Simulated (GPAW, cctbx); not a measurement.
# Cu: does the functional change the density? PBE, LDA, RPBE, revPBE, SCAN and r²SCAN

Cu in the cubic space group Fm3̄m, with a = 3.610 Å. The same cell was run with PBE, LDA, RPBE, revPBE, SCAN and r²SCAN in GPAW, and the bars show how far three structure factors of the conventional cell lie from those by PBE. Core electrons are frozen as in free atoms, for SCAN and r²SCAN as in those by PBE.

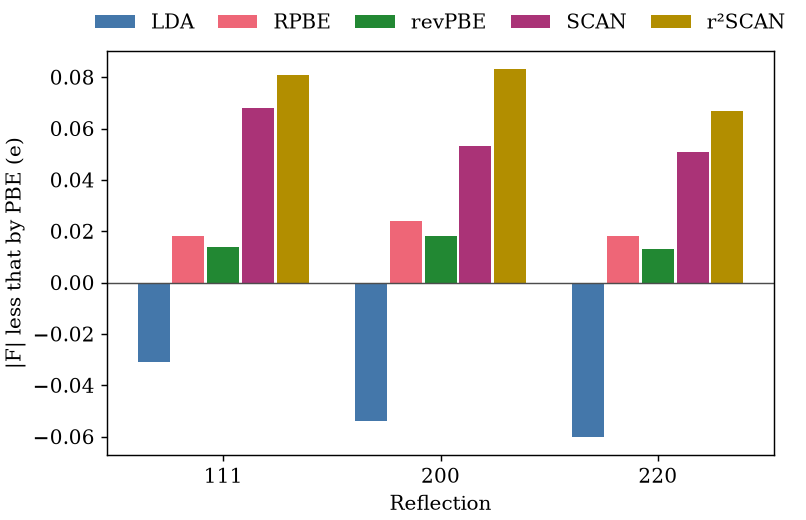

| functional | F(111) (e) | F(200) (e) | F(220) (e) |
| --- | --- | --- | --- |
| PBE | 86.899 | 81.596 | 66.726 |
| LDA | 86.868 | 81.542 | 66.666 |
| RPBE | 86.917 | 81.620 | 66.744 |
| revPBE | 86.913 | 81.614 | 66.739 |
| SCAN | 86.967 | 81.649 | 66.777 |
| r²SCAN | 86.980 | 81.679 | 66.793 |

The largest difference is 0.083 e, by r²SCAN on 200. For comparison, bonding itself changes |F| of 200 by −0.613 e with PBE, so the choice of functional is a small correction to it.

Values given without a source come from calculations.

Measured cost of the runs behind these results (Cu), on shared hosts:

| program | run | level | atoms | k-mesh | cutoff | hardware | runs | wall time |
| --- | --- | --- | --- | --- | --- | --- | --- | --- |
| GPAW | SCF and density | PBE | 1 | 19×19×19 | 700 eV | 4 MPI ranks of Arm Neoverse V2 | 1 | 6.5 s |
| cctbx | structure factors | – | – | – | – | 1 thread of Arm Neoverse V2 | 3 | 0.2 to 0.29 s each |
| GPAW | SCF and density | LDA | 1 | 19×19×19 | 700 eV | 4 MPI ranks of Arm Neoverse V2 | 1 | 5.9 s |
| GPAW | SCF and density | RPBE | 1 | 19×19×19 | 700 eV | 4 MPI ranks of Arm Neoverse V2 | 1 | 5.9 s |
| GPAW | SCF and density | revPBE | 1 | 19×19×19 | 700 eV | 4 MPI ranks of Arm Neoverse V2 | 1 | 5.9 s |
| GPAW | SCF and density | SCAN | 1 | 19×19×19 | 700 eV | 4 MPI ranks of Arm Neoverse V2 | 1 | 14 s |
| GPAW | SCF and density | r2SCAN | 1 | 19×19×19 | 700 eV | 4 MPI ranks of Arm Neoverse V2 | 1 | 14 s |

Each time is that of one step. Some steps read the files of earlier runs, which need not all be listed here.
